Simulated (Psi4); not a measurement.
# C16H21B (SMILES C=C(C)[C@]12C[C@](B3/C=C\C=C/[C@H](C)/C=C\3)(C1)C2): TPSS/def2-SVP (density fitting, sweep point 5)

What is the vertical ionisation energy of C16H21B at TPSS/def2-SVP (density fitting, sweep point 5)? 

The results are computed with Psi4 1.11.

4 further runs of the same task are left out: 4 set aside as unsound or not needed.

### 1 The molecule

The species is C16H21B (38 atoms), meant as a singlet with charge 0. SMILES: `C=C(C)[C@]12C[C@](B3/C=C\C=C/[C@H](C)/C=C\3)(C1)C2`. The coordinates come from a GFN2-xTB relaxation. This is one conformer, not always the lowest.

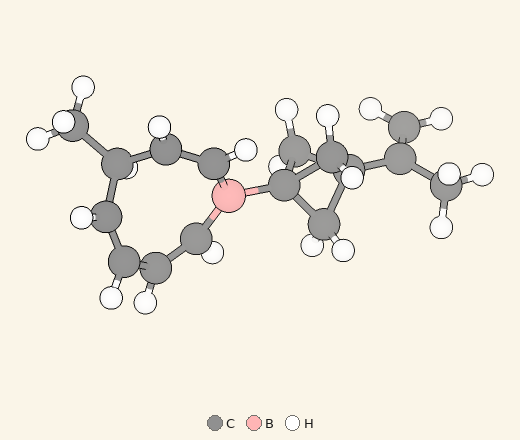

Viewed from a chosen angle; carbon grey, boron pink, hydrogen white.

### 2 A single-point energy at TPSS/def2-SVP (density fitting, sweep point 5)

calc.inp

```
memory 3300 mb

molecule m {
  0 1
  C     -4.711680     1.110210     1.119660
  C     -4.180470     0.389820     0.143100
  C     -4.995290    -0.249510    -0.940570
  C     -2.719050     0.162210     0.050360
  C     -1.630680     0.626130     1.029550
  C     -0.860240    -0.137100    -0.089750
  B      0.698870    -0.344350    -0.130220
  C      1.245310    -1.484830     0.753850
  C      2.401020    -2.184720     0.694590
  C      3.594160    -1.921060    -0.066810
  C      4.170890    -0.733200    -0.278750
  C      3.630040     0.569390     0.217500
  C      4.729670     1.578290     0.526610
  C      2.759740     0.988800    -0.930020
  C      1.497920     0.574320    -1.079440
  C     -1.991250    -1.195880     0.006480
  C     -1.779530     0.610900    -1.087770
  H     -4.102390     1.557220     1.886520
  H     -5.773080     1.280820     1.189730
  H     -4.672850     0.115380    -1.915180
  H     -4.853520    -1.329820    -0.925940
  H     -6.052490    -0.031260    -0.814410
  H     -1.445360     1.696720     1.093350
  H     -1.628950     0.170760     2.018030
  H      0.515210    -1.912810     1.437540
  H      2.463750    -3.109960     1.264280
  H      4.112270    -2.807350    -0.416610
  H      5.087440    -0.679860    -0.851590
  H      3.010890     0.393770     1.101200
  H      5.346850     1.757990    -0.351910
  H      5.368280     1.208960     1.326180
  H      4.294420     2.524070     0.841760
  H      3.238190     1.626750    -1.664690
  H      0.965410     0.965110    -1.941130
  H     -2.036670    -1.797320     0.912650
  H     -2.145300    -1.814100    -0.876340
  H     -1.627850     1.683810    -1.192120
  H     -1.923730     0.141670    -2.059690
  symmetry c1
}

set {
  basis                def2-SVP
  reference            rks
  puream               true
  scf_type             df
  dft_radial_points    75
  dft_spherical_points 302
}

energy("tpss")
```

Launch:

```sh
$ psi4 -n 1 calc.inp calc.out
```

calc.out:

```text
[...]
  Running in c1 symmetry.
[...]
  Nuclear repulsion = 1113.297487100285707
[...]
  Multiplicity = 1
[...]
  Nalpha       = 61
  Nbeta        = 61
[...]
    Number of basis functions: 343
[...]
   @DF-RKS iter   1:  -645.22788692625579    9.56306e-01   4.63928e-03 DIIS/ADIIS
[...]
   @DF-RKS iter  11:  -646.73023887204999   -1.45898e-07   5.63943e-07 DIIS
[...]
    Orbital Energies [Eh]
    ---------------------
    Doubly Occupied:
       1A    -10.014042     2A    -10.013735     3A    -10.011831
       4A    -10.009809     5A    -10.004893     6A    -10.003828
       7A     -9.999461     8A     -9.993703     9A     -9.991433
      10A     -9.990253    11A     -9.989490    12A     -9.988898
      13A     -9.982231    14A     -9.978394    15A     -9.976453
      16A     -9.971227    17A     -6.565044    18A     -0.844819
      19A     -0.778012    20A     -0.726322    21A     -0.723000
      22A     -0.682295    23A     -0.658996    24A     -0.624596
      25A     -0.602816    26A     -0.598686    27A     -0.587406
      28A     -0.576066    29A     -0.548569    30A     -0.511253
      31A     -0.486640    32A     -0.481937    33A     -0.472223
      34A     -0.438536    35A     -0.429346    36A     -0.412927
[...]
  @DF-RKS Final Energy:  -646.73023887204999
   => Energetics <=
    Nuclear Repulsion Energy =           1113.2974871002857071
    One-Electron Energy =               -3080.9821324441372781
    Two-Electron Energy =                1419.9119155835674064
    DFT Exchange-Correlation Energy =     -98.9575091117657735
    Empirical Dispersion Energy =           0.0000000000000000
    VV10 Nonlocal Energy =                  0.0000000000000000
    Total Energy =                       -646.7302388720499948
[...]
 Multipole Moments:
 ------------------------------------------------------------------------------------
     Multipole            Electronic (a.u.)      Nuclear  (a.u.)        Total (a.u.)
 ------------------------------------------------------------------------------------
 L = 1.  Multiply by 2.5417464519 to convert [e a0] to [Debye]
 Dipole X            :          4.8593848           -4.0598369            0.7995479
 Dipole Y            :         -3.4631743            3.3448350           -0.1183393
 Dipole Z            :         -0.3454279            0.2277919           -0.1176360
 Magnitude           :                                                    0.8167737
[...]
```

Wall time 2.5 min (1 thread of Intel Xeon 6975P-C (Granite Rapids), shared host); peak memory 2.8 GiB.

### 3 The doublet cation at the same level

c16h21b.dat

```
memory 3300 MB

molecule {
  1 2
  C     -4.711680     1.110210     1.119660
  C     -4.180470     0.389820     0.143100
  C     -4.995290    -0.249510    -0.940570
  C     -2.719050     0.162210     0.050360
  C     -1.630680     0.626130     1.029550
  C     -0.860240    -0.137100    -0.089750
  B      0.698870    -0.344350    -0.130220
  C      1.245310    -1.484830     0.753850
  C      2.401020    -2.184720     0.694590
  C      3.594160    -1.921060    -0.066810
  C      4.170890    -0.733200    -0.278750
  C      3.630040     0.569390     0.217500
  C      4.729670     1.578290     0.526610
  C      2.759740     0.988800    -0.930020
  C      1.497920     0.574320    -1.079440
  C     -1.991250    -1.195880     0.006480
  C     -1.779530     0.610900    -1.087770
  H     -4.102390     1.557220     1.886520
  H     -5.773080     1.280820     1.189730
  H     -4.672850     0.115380    -1.915180
  H     -4.853520    -1.329820    -0.925940
  H     -6.052490    -0.031260    -0.814410
  H     -1.445360     1.696720     1.093350
  H     -1.628950     0.170760     2.018030
  H      0.515210    -1.912810     1.437540
  H      2.463750    -3.109960     1.264280
  H      4.112270    -2.807350    -0.416610
  H      5.087440    -0.679860    -0.851590
  H      3.010890     0.393770     1.101200
  H      5.346850     1.757990    -0.351910
  H      5.368280     1.208960     1.326180
  H      4.294420     2.524070     0.841760
  H      3.238190     1.626750    -1.664690
  H      0.965410     0.965110    -1.941130
  H     -2.036670    -1.797320     0.912650
  H     -2.145300    -1.814100    -0.876340
  H     -1.627850     1.683810    -1.192120
  H     -1.923730     0.141670    -2.059690
  symmetry c1
}

set reference uks
set puream true
set scf_type df
set dft_radial_points 75
set dft_spherical_points 302
set maxiter 100

result, w = energy("tpss/def2-SVP", return_wfn=True)
```

Launch:

```sh
$ psi4 c16h21b.dat c16h21b.out -n 1
```

c16h21b.out:

```text
[...]
  Running in c1 symmetry.
[...]
  Nuclear repulsion = 1113.297487100285707
[...]
  Multiplicity = 2
[...]
  Nalpha       = 61
  Nbeta        = 60
[...]
    Number of basis functions: 343
[...]
   @DF-UKS iter   1:  -645.11866403007002    1.06553e+00   4.35626e-03 DIIS/ADIIS
[...]
   @DF-UKS iter  25:  -646.44956378021413   -4.13207e-07   7.68334e-07 DIIS
[...]
   @S^2 Observed:                7.545799818E-01
[...]
    Orbital Energies [Eh]
    ---------------------
    Alpha Occupied:
       1A    -10.169054     2A    -10.158518     3A    -10.158150
       4A    -10.156282     5A    -10.153518     6A    -10.149334
       7A    -10.145174     8A    -10.144782     9A    -10.136297
      10A    -10.131873    11A    -10.129154    12A    -10.126622
      13A    -10.124139    14A    -10.120412    15A    -10.119950
      16A    -10.110960    17A     -6.716768    18A     -0.987371
      19A     -0.923301    20A     -0.879341    21A     -0.870570
      22A     -0.829667    23A     -0.794841    24A     -0.768683
      25A     -0.741249    26A     -0.735161    27A     -0.726021
      28A     -0.717938    29A     -0.692019    30A     -0.650867
      31A     -0.629670    32A     -0.616174    33A     -0.614767
      34A     -0.582290    35A     -0.573396    36A     -0.555332
[...]
  @DF-UKS Final Energy:  -646.44956378021413
   => Energetics <=
    Nuclear Repulsion Energy =           1113.2974871002857071
    One-Electron Energy =               -3063.7935610548261138
    Two-Electron Energy =                1402.7047011940098855
    DFT Exchange-Correlation Energy =     -98.6581910196835992
    Empirical Dispersion Energy =           0.0000000000000000
    VV10 Nonlocal Energy =                  0.0000000000000000
    Total Energy =                       -646.4495637802141346
[...]
 Multipole Moments:
 ------------------------------------------------------------------------------------
     Multipole            Electronic (a.u.)      Nuclear  (a.u.)        Total (a.u.)
 ------------------------------------------------------------------------------------
 L = 1.  Multiply by 2.5417464519 to convert [e a0] to [Debye]
 Dipole X            :          4.1310506           -4.0598369            0.0712137
 Dipole Y            :         -3.5695719            3.3448350           -0.2247369
 Dipole Z            :         -0.1928335            0.2277919            0.0349584
 Magnitude           :                                                    0.2383278
[...]
```

It took 8.7 min on 1 thread of Intel Xeon 6975P-C (Granite Rapids), shared host; peak memory 2.8 GiB.

### 4 Summary of results

At TPSS/def2-SVP (density fitting, sweep point 5):

| quantity | value |
| --- | --- |
| singlet C16H21B: total energy | -646.73024 Eh |
| singlet C16H21B: dipole moment | 2.08 D |
| singlet C16H21B: HOMO energy | -5.70 eV |
| singlet C16H21B: LUMO energy | -2.28 eV |
| singlet C16H21B: HOMO–LUMO gap | 3.42 eV |
| doublet cation: total energy | -646.44956 Eh |
| doublet cation: HOMO energy (highest over α and β) | -9.62 eV |
| doublet cation: LUMO energy (lowest over α and β) | -9.55 eV |
| doublet cation: ⟨S²⟩ | 0.755 |
| vertical ionisation energy (to the doublet cation) | 7.638 eV |

In words: The vertical ionisation energy comes to 7.64 eV (737 kJ/mol). The negative HOMO energy of the first species, 5.70 eV, lies 1.94 eV below that difference.
